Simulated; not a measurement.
# Calculations on Si2H4O2

### Relaxation

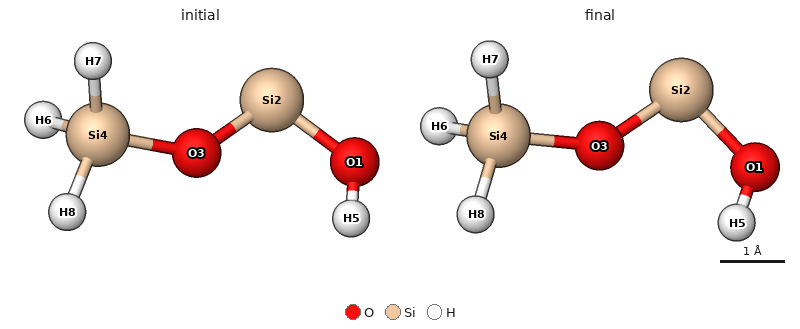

The structure of Si₂H₄O₂ (coarse preliminary run) before (left) and after (right) a relaxation, at one scale.

The picture is a ball-and-stick view, seen at a tilt.

Method: RKS PBE-D4/def2-SVP. Settings: force threshold 0.03 eV/Å; at most 250 steps.

Q: Summarise the run.

A: The largest move after the best rigid fit is that of H5, 0.24 Å. By element the largest moves are H 0.24 Å, Si 0.23 Å, O 0.13 Å. Among the contacts that change: Si4–H7 1.445 → 1.505 Å, Si2–O3 1.645 → 1.700 Å, O1–Si2 1.628 → 1.680 Å, Si4–H6 1.541 → 1.504 Å. Among the angles between lasting bonds that change: O1–Si2–O3 106.1° → 99.8°, O3–Si4–H6 105.0° → 110.2°, Si2–O1–H5 120.1° → 115.0°. The optimiser took 7 steps. The run took about 20 core-seconds on a shared host.

### Relaxation

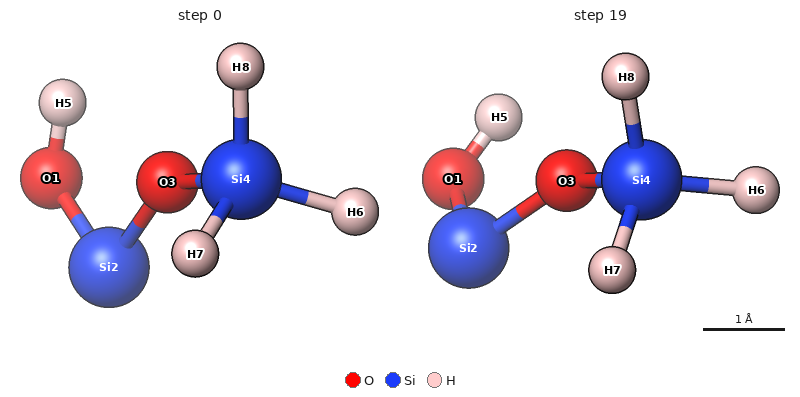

The structure of Si2H4O2 before (left) and after (right) a relaxation, at one scale.

Style: ball-and-stick. Shown from a free direction.

Theory: RKS PBE0-D4/def2-TZVP.

The input:
```yaml
crystal:
  periodic: [false, false, false]
  atoms:
    - {symbol: O, position_ang: [-0.546218, 1.994201, -1.942922]}
    - {symbol: Si, position_ang: [-0.159479, 1.880268, -0.311600]}
    - {symbol: O, position_ang: [-0.048830, 0.190778, -0.158023]}
    - {symbol: Si, position_ang: [0.289576, -1.032347, 0.948565]}
    - {symbol: H, position_ang: [-0.612963, 1.137256, -2.412681]}
    - {symbol: H, position_ang: [-0.847115, -1.181500, 1.922422]}
    - {symbol: H, position_ang: [1.553816, -0.728672, 1.706630]}
    - {symbol: H, position_ang: [0.463314, -2.317183, 0.191709]}
basis:
  gaussian: {orbitals: def2-TZVP}
hamiltonian: {xc: pbe0, dispersion: d4}
relax: {f_tol: 0.005, max_steps: 200}
```

### Summarise the run.

After 17 accepted moves (19 points after the start) the energy has fallen by 9.48 kJ/mol. The largest force component goes from 1.1 to 0.0029 eV/Å. The line search rejected the trial steps at points 10, 12 of the run, counted from 0. Si2 moves most after the best rigid fit: 0.69 Å. Largest moves by element: Si 0.69 Å, H 0.59 Å, O 0.06 Å. Some distances before and after: Si2–O3 1.700 → 1.656 Å, O1–Si2 1.680 → 1.643 Å, O3–Si4 1.684 → 1.646 Å, Si4–H6 1.504 → 1.484 Å. Among the angles between lasting bonds that change: Si2–O1–H5 115.0° → 118.3°. Among other motions, groups turn about O3–Si4 by about 45°.

### Distortion

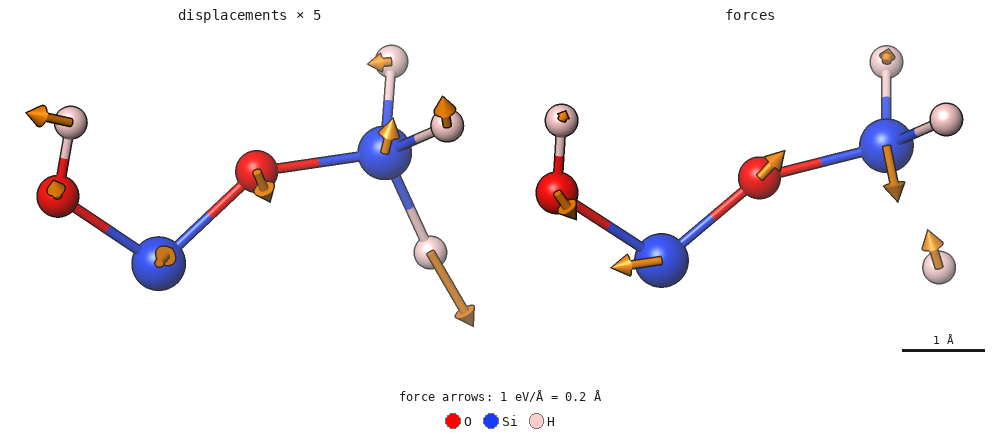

Left: Si$_{2}$H$_{4}$O$_{2}$, with orange arrows for the displacements applied to it. Right: the displaced structure with the computed forces. A ball-and-stick model, seen at a tilt.

Theory: RKS PBE0-D4/def2-TZVPP.

> Describe the distortion and the response.

All atoms are moved at random (σ = 0.09 Å) from the PBE0-D4/def2-TZVP minimum. It costs 19.2 kcal/mol. The largest force is 3.7 eV/Å, on a Si atom. The forces point partly back along the displacements (cosine −0.60). At other levels of theory the same distortion costs 17.8 kcal/mol (RKS PBE-D4/def2-TZVPP), 19.4 kcal/mol (RKS r2SCAN-D4/def2-TZVPP), 20.2 kcal/mol (RKS wB97M-V/def2-TZVPP), 20.1 kcal/mol (RHF-CCSD(T), frozen core/def2-TZVPP). Some distances before and after: H–Si 1.484 → 1.427 to 1.796 Å, O–Si 1.648 → 1.578 to 1.735 Å, H–O 0.963 → 0.946 Å. Among the angles between lasting bonds that change: Si–O–Si 142.0° → 151.1°, Si–O–H 118.3° → 124.3°.
